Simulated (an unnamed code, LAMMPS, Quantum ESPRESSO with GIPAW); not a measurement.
# From local structure to NMR parameters in Si15H4O28

The model is an amorphous silica with Si-H groups of 47 atoms, Si15H4O28, relaxed by DFT.

```xyz
47
Lattice="9.1535 0.0774 0.4761 0.0774 8.7522 -0.0983 0.4761 -0.0983 8.5817" Properties=species:S:1:pos:R:3 pbc="T T T"
Si    5.0533    1.8431    5.2763
Si    0.6645    1.9839    3.4920
Si    5.8835    0.1213    7.5551
Si    2.1459    2.4810    6.2553
Si    6.6688    1.3897    1.3744
Si    8.6876    5.8138    4.0683
Si    6.9992    3.4003    3.5867
Si    0.9373    7.9381    2.0057
Si    3.6589    6.4212    2.0247
Si    2.3183    3.8859    1.4654
Si    0.6629    0.4745    7.9934
Si    4.2001    6.5608    7.4938
Si    8.5217    7.1409    6.9758
Si    5.7365    8.2525    3.4848
Si    1.4827    5.2059    7.6051
H     0.6784    4.8488    3.8485
H     3.2598    3.1507    0.6010
H     5.0031    5.7119    6.5930
H     6.5518    7.7339    4.5789
O     8.0552    1.4207    0.5251
O     9.0289    6.8504    2.8621
O     6.5465    2.8432    2.1117
O     3.1491    4.9212    2.4522
O     3.7535    2.4014    6.0630
O     7.0662    7.6571    7.5227
O     4.6727    0.7093    4.1464
O     5.7647    3.1452    4.6118
O     8.3749    6.6138    5.4564
O     9.4973    8.4484    7.0395
O     1.4172    1.9738    4.9145
O     6.1168    1.1598    6.3215
O     1.6446    3.9964    6.5329
O     2.6100    6.3216    7.2204
O     1.4877    2.8358    2.3828
O     5.9067    1.0129    8.9264
O     0.5247    0.4540    3.0263
O     4.5065    8.1574    7.2513
O     4.1038    6.3050    0.4609
O     1.7673    1.5707    7.5522
O     1.2459    4.7474    0.5440
O     6.6547    0.1702    2.4601
O     4.9053    6.9781    2.8970
O     7.3614    4.9856    3.5666
O     9.1483    5.9491    7.9168
O     0.8451    8.3100    0.4321
O     2.4612    7.4790    2.2837
O     8.3046    2.6111    4.1480
```

Atoms are numbered through the whole cell, in this order.

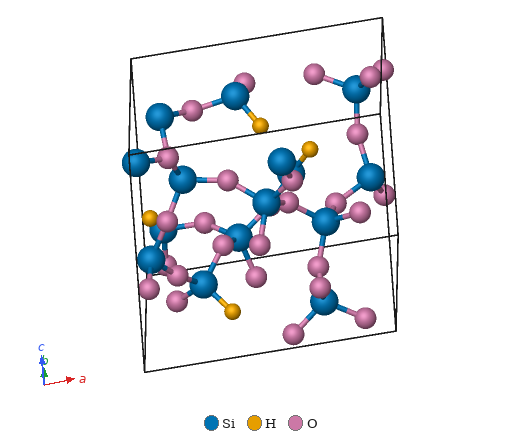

The relaxed model (silicon blue, hydrogen orange, oxygen pink). Bonds to atoms that aren't drawn are left out.

```tsv
atom	surroundings	mean bond (Å)
H16	H on Si	-
H17	H on Si	-
H18	H on Si	-
H19	H on Si	-
```

Q: Estimate the NMR parameters of these atoms (PBE; GIPAW shieldings, PAW field gradients).

σ_iso holds no macroscopic shape term. C_Q is for 2H.

```tsv
atom	σ_iso (ppm)	span (ppm)	C_Q (MHz)	η_Q
H16	18.72	4.8	0.098	0.01
H17	19.04	5.1	0.095	0.02
H18	19.34	6.0	0.095	0.01
H19	18.80	8.0	0.100	0.04
```

A cell this small, quenched at 100 K/ps, samples local units but gives no reliable shares of them. The Si-H groups were made from Si-F groups after the quench, so their surroundings are those of a fluorinated melt. Shieldings of H without the shape term lie 6.5 ppm below those of a spherical sample. Hydrogen's values are less sure: it is a fixed classical nucleus here, and the bulk susceptibility matters on its narrow scale. The response used a single k-point, (¼, ¼, ¼). In tests on three oxide cells of about 25 atoms that left errors of 1 to 3.5 ppm on Si and Al, under 1 ppm on B, Li and H and 5 to 12 ppm on O (r.m.s., against a shifted 2×2×2 mesh); other nuclei were not tested. Spans missed by up to 10 ppm on Si and Al and by tens of ppm on O, so none are given for anions.

(Drawn from a calculation with the unnamed code and Quantum ESPRESSO with GIPAW.)

Wall times in the study that this comes from, which may hold more runs than are used here (PBE, Si15H4O28, 47 atoms), on shared hosts:

| program | run | k-mesh | cutoff | hardware | wall time |
| --- | --- | --- | --- | --- | --- |
| unnamed code | SCF and fields at the nuclei | 2×2×2 | 420 eV | 5 threads of Intel Xeon at 2.30GHz | 22 s |

Each time is that of one step. Some steps read the files of earlier runs, which need not all be listed here.

[Logs are printed without paths, hosts, clocks, repeated set-up lines and the standing remarks that a program may print on its own settings, such as how far it seeks lower states.]

[Hosts, paths, dates, database ids (printed as entryN), source tags and the programs' standing remarks are cut or masked in the printed files.]

[Where a shifted k mesh is named, it is that of the shielding runs; field gradients and relaxations by the unnamed code can have run on the unshifted mesh.]

[This study's Quantum ESPRESSO runs used a patched development version (8.0dev).]
